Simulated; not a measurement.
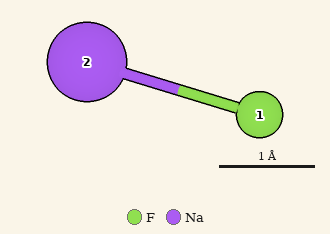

Figure 1. The input geometry (ball-and-stick view, seen at a tilt; atoms are numbered from 1 in the order of the input). Sticks mark near contacts. Bond lengths as drawn: F–Na 2.07 Å.

**NaF: single-point calculation**

- system: NaF
- method: PBE0/6-311+G**, RKS, dispersion D3(BJ)-ATM

The input:
```yaml
crystal:
  periodic: [false, false, false]
  atoms:
    - {symbol: F, position_ang: [-0.970760, 0.210190, -0.916930]}
    - {symbol: Na, position_ang: [-0.635920, 1.998460, 0.061270]}
basis:
  gaussian:
    orbitals: 6-311+G_st__st_.json
    ghost_atoms: [{symbol: O, position_ang: [0.620620, 0.773130, 0.922250]}, {symbol: Si, position_ang: [0.265700, -0.486780, 0.099960]}, {symbol: H, position_ang: [-0.486750, -1.551770, 0.745190]}, {symbol: H, position_ang: [1.207110, -0.943230, -0.911740]}]
hamiltonian: {xc: {name: PBE0}, dispersion: d3bjatm}
```

Hardware: 1 thread of Intel Xeon @ 2.50GHz (Skylake/Cascade Lake), 189 GiB of memory available, shared host.

Launch command:
```bash
dft run input.yaml --threads 1 --pin off --max-ram 2610MiB --events-out events.jsonl --progress --plain --runs-dir runs
```

What the program printed:
```
Functional definition: PBE0
  name "PBE0"
  parameter a = 0.25
  parameter kappa = 0.804
  parameter beta = 0.06672455060314922
  exchange = (1 - a)*pbe_x(kappa = kappa, mu = beta*pi^2/3) + a*exact_x
  correlation = pbe_c(beta = beta)
860 factors; their error is unknown
mean field evaluation 1: about -7125.4319 eV, gradient 5.0e1 eV
mean field evaluation 2: about -6962.9412 eV, gradient 2.4e2 eV
mean field evaluation 4: about -7129.4732 eV, gradient 5.0e0 eV
mean field evaluation 8: about -7129.5082 eV, gradient 1.1e-2 eV
mean field -7129.50627201 eV, -262.0045229434 hartree, gradient 6.0e-5 eV, S^2 0.000000; 0 other end points of the search recorded, 0 dependent functions left out
reference -7129.50632252 eV, -262.0045247997 hartree; 10, 10 occupied and 108, 108 virtual orbitals, 860 factors
Total energy: -7129.51279123 eV, -262.0047625203 hartree
```

Summary:

| quantity | value |
| --- | --- |
| outcome | converged |
| total energy | −262.004763 hartree |
| SCF energy | −262.004525 hartree |
| dispersion energy | −0.000238 hartree |
| basis functions | 118 |
| SCF solution under orbital rotations | stable |
| wall time | 5.1 s |
| peak memory | 0.2 GiB |
